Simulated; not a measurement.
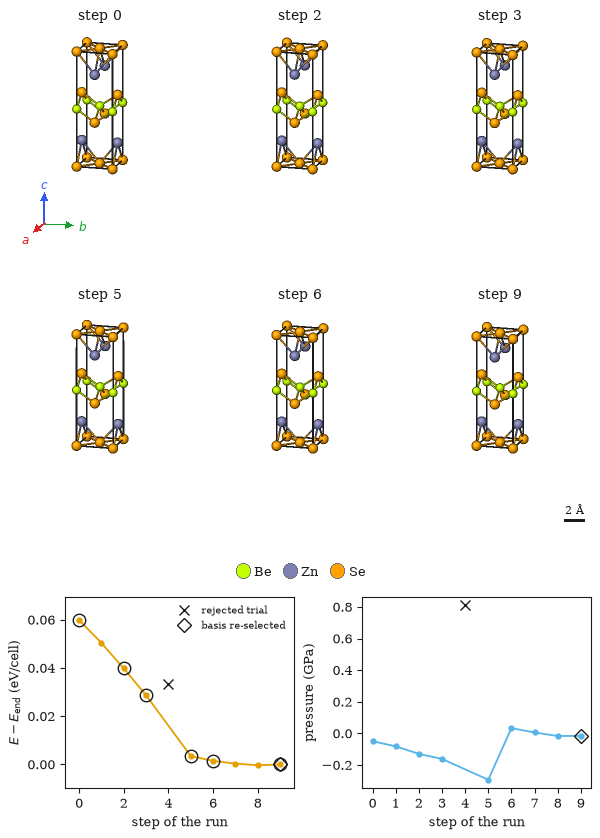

Frames of a relaxation of solid BeZnSe2 (a generated structure, set up in P4/nmm), marked on the history of the run. A ball-and-stick model of the cell of the calculation, seen slightly off an axis.

Level of theory: DFT PBE, scalar-relativistic, plane waves, PAW. Settings: plane-wave cutoff 420 eV; k-point mesh 10 × 10 × 4; occupations gaussian; smearing width 0.1 eV; no spin polarisation; cell and atoms relaxed; force threshold 0.01 eV/Å; at most 80 steps.

Question: Describe the path.

Answer: The largest moves relative to the cell, 0.14 Å, are those of Zn atoms. By element the largest moves are Zn 0.14 Å, Se 0.04 Å. Be stays in place. The drawn cell changes as follows: a = b 3.812 → 3.888 Å (+2.0 %), c 12.204 → 11.598 Å (−5.0 %); the volume changes by −1.1 %. Among the contacts that change: Se–Zn 3.012 → 2.845 Å, Se–Se 2.695 → 2.749 Å, Be–Se 2.307 → 2.323 Å. Among the angles between lasting bonds that change: Se–Zn–Se 78.5° → 86.2°, Se–Be–Se 111.4° → 113.6°, Be–Se–Be 111.4° → 113.6°. The space group stays P4/nmm (No. 129). The energy falls by 59.9 meV per cell of the calculation in 7 accepted moves (9 points after the start). The largest force component goes from 0.14 to 0.003 eV/Å. The pressure goes from −0.05 to −0.02 GPa. The line search rejected the trial step at point 4 of the run, counted from 0. At 1 point the geometry stayed and the basis and grid were re-selected for the new cell (energy shift of 0.3 meV per cell of the calculation at most each time). Cost: 6.9 min on 1 thread of Intel(R) Xeon(R) Platinum 8488C (Sapphire Rapids) (shared host), peak memory 0.8 GiB. Energy changes below include the shifts from bases selected anew. From step 0 to 2: Zn atoms move most (0.06 Å), volume +0.5 %, energy −20.1 meV per cell of the calculation. From step 2 to 3: Zn atoms move most (0.03 Å), volume +0.1 %, energy −11.2 meV per cell of the calculation. From step 3 to 5: Zn atoms move most (0.08 Å), volume +0.3 %, energy −25.2 meV per cell of the calculation. From step 5 to 6: volume −0.9 %, energy −2.0 meV per cell of the calculation. From step 6 to 9: Zn atoms move most (0.04 Å), volume −1.2 %, energy −1.5 meV per cell of the calculation.

```tsv
step	E − E(0), meV/atom	largest force component, eV/Å	pressure, GPa	volume, Å³/atom	note
0	0.00	0.1387	-0.05	22.163	
1	-1.19	0.1404	-0.08	22.224	
2	-2.51	0.1450	-0.13	22.283	
3	-3.91	0.1376	-0.16	22.309	
4	-3.33	0.2843	0.81	22.087	rejected
5	-7.05	0.0339	-0.29	22.381	
6	-7.31	0.0345	0.03	22.169	
7	-7.45	0.0147	0.01	22.076	
8	-7.53	0.0031	-0.02	21.913	
9	-7.49	0.0030	-0.02	21.913	same geometry, new basis
```
